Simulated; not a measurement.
CH₃BrSn (SMILES [CH3][Sn][Br]) (triplet)

Input

```
crystal:
  periodic: [false, false, false]
  atoms:
    - {symbol: C, position_ang: [-1.066866, -0.892862, 1.068839]}
    - {symbol: Br, position_ang: [2.483155, 0.851518, 1.210068]}
    - {symbol: Sn, position_ang: [0.264250, 0.565033, 0.023401]}
    - {symbol: H, position_ang: [-1.240807, -0.480481, 2.069874]}
    - {symbol: H, position_ang: [-1.990597, -0.959347, 0.481847]}
    - {symbol: H, position_ang: [-0.518367, -1.842234, 1.086751]}
basis:
  gaussian: {orbitals: def2-TZVPD}
magnetization: {spin_polarized: true, initial_magnetization: 2}
hamiltonian: {xc: {name: PBE0}}
output: {forces: true, orbitals: {seedname: orbitals}}
```

Command:

```sh
dft run input.yaml --threads 1 --pin off --max-ram 2610MiB --events-out events.jsonl --progress --plain --runs-dir runs
```

Geometry: PBE0-D3(BJ)/def2-SVP; core potentials replace the inner electrons of Sn.

Computed with an electronic-structure code, isolated molecule in a Gaussian basis; Kohn-Sham density functional theory, functional PBE0.

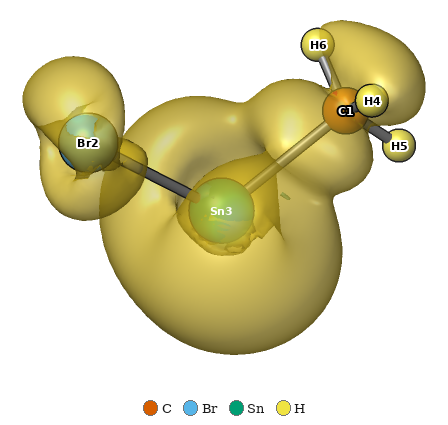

Figure 1. Isosurfaces of the spin density at +0.02 (yellow) and −0.02 e/Å³ (cyan), seen at a tilt.

**Where is the unpaired spin?**

The unpaired spin (2 electrons) lies mostly on Sn3 (about 1.4), C1 (about 0.3) and Br2 (about 0.2), in electrons by Hirshfeld's partition.

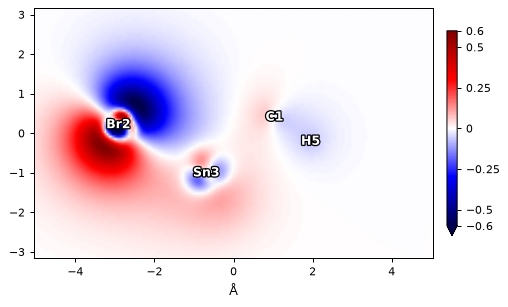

Figure 2. The HOMO−1 (β) on the plane of atoms C1, Sn3 and Br2 (values in Å⁻³ᐟ²; the overall sign is arbitrary).

**Describe this orbital and give its energy.**

Its weight (Hirshfeld) is mainly on Br2 (about 90 %) and Sn3 (about 10 %); largely a lone pair of Br2. Its energy is −8.23 eV.

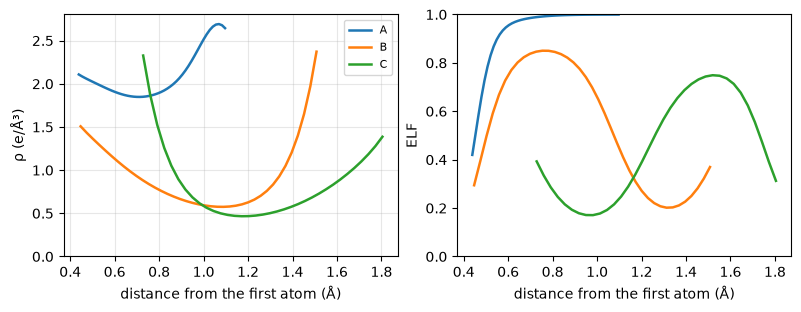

Figure 3. Electron density and ELF along straight lines between neighbouring atoms. The curves leave out the atomic cores.

**Which curve belongs to which contact (C–H, C–Sn and Sn–Br)? The first atom named is at distance zero.**

Curve A: C–H (1.10 Å): ρ at the midpoint is about 2 e/Å³; the ELF climbs to about 1 towards the hydrogen, as it does in any bond to H (an ordinary covalent bond to hydrogen). Curve B: C–Sn (2.23 Å): the density is about 0.58 e/Å³ at the midpoint; the ELF peaks at about 0.85 in the valence shell of C, 0.8 Å from its nucleus, and drops to about 0.20 between the two atoms. Curve C: Sn–Br (2.53 Å): ρ is about 0.49 e/Å³ halfway; the ELF peaks at about 0.75 in the valence shell of Br, 1.0 Å from its nucleus, and drops to about 0.15 between the two atoms.

Time and hardware: the run behind this (6 atoms in its input) needed 20 s of wall time on one thread of Arm Neoverse V1. The host was shared with other jobs. The program was a development build.
